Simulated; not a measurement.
# Which band structure is which?

WSeS and WTeSe in single layers of one structure, both from a PBE calculation by the program. They differ in one element alone, S and Te, which stand in one column of the periodic table. Each panel has its zero at its own valence-band top.

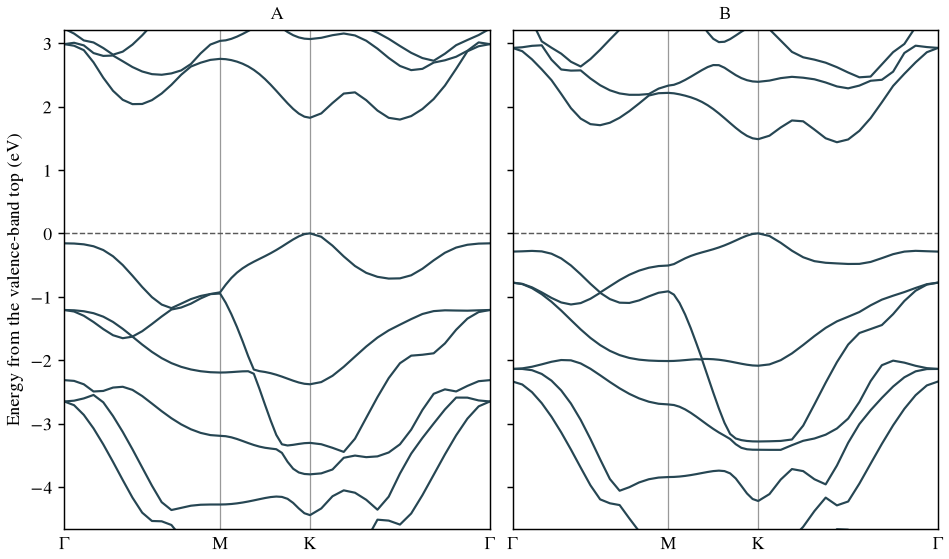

**Which panel shows which compound? The gap falls down the column in these runs.**

A is WSeS and B is WTeSe.

```
compound  a (Å)  gap on the path (eV)      kind  valence top                               conduction bottom
    WSeS   3.22                  1.79  indirect            K  between Γ and K (about 50 % of the way from Γ)
   WTeSe   3.40                  1.44  indirect            K  between K and Γ (about 44 % of the way from K)
```

Both gaps are indirect on this path. Spin–orbit coupling is left out, which matters most for the heaviest of them.

Run times and hardware (SCF, bands and DOS, 3 atoms, k-mesh 18×18×1, cutoff 420 eV), on shared hosts:

| level | formula | hardware | wall time |
| --- | --- | --- | --- |
| PBE-D4 | WSeS | 2 threads of Intel Xeon 6975P-C (Granite Rapids) | 21 s |
| PBE-D3(BJ) | TeWSe | 2 threads of Arm Neoverse V2 | 18 s |
